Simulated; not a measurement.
**Redistribution: C3H3F3 + C3H5F → 2 C3H4F2**

Gas-phase species: C3H3F3 `FC1C(F)C1F`, singlet; C3H5F `FC1CC1`, singlet; C3H4F2 (cis-1,2-difluorocyclopropane) `FC1CC1F`, singlet. The partners trade F for H; both sit on C, so the bond types are kept.

Shapes, held fixed at every level: PBE0-D4/def2-TZVP. Programs: an electronic-structure code. Electronic energies: no zero-point or thermal term.

```csv
level,kind,ΔE (kJ/mol),less CCSD(T)/CBS estimate
HF/def2-TZVPP,Hartree–Fock,+3.5,+1.1
r2SCAN-D4/def2-TZVPP,meta-GGA,+1.6,-0.8
wB97M-V/def2-TZVPP,range-separated hybrid,+2.6,+0.2
wB97X-V/def2-TZVPP,range-separated hybrid,+2.6,+0.2
CCSD(T)/def2-TZVPP,coupled cluster or CI,+3.3,+0.9
CCSD/def2-TZVPP,coupled cluster or CI,+3.1,+0.7
CCSD(T)/CBS estimate,coupled cluster or CI,+2.4,0.0
```

The highest level, CCSD(T)/CBS estimate, gives ΔE = +2.4 kJ/mol; the levels span +1.6 to +3.5. That is about zero within the method's error. The column of differences is taken from that level and isn't an error. No measured value is set beside it here. The CBS estimate extrapolates MP2 from def2-TZVPP and def2-QZVPP and adds CCSD(T) − MP2 in the triple-zeta set, cores frozen.

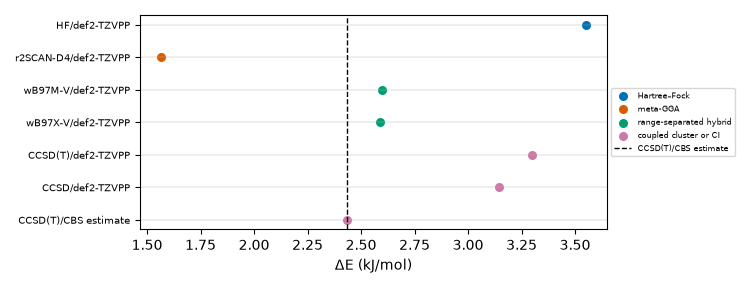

The values of the table, level by level.

Time and hardware: 17 timed runs behind this (inputs of 9 atoms) took 3.5 s to 2.7 min of wall time each (median 13 s), on 2 to 4 threads of Arm Neoverse V1 (where recorded). Among them: r2SCAN-D4/def2-TZVPP single point (3 runs), 3.5 to 6.5 s each; CCSD(T)/def2-TZVPP single point (3 runs), 25 s to 2.7 min each. This isn't a like-for-like benchmark. Some hosts were shared, and the program was a development build.
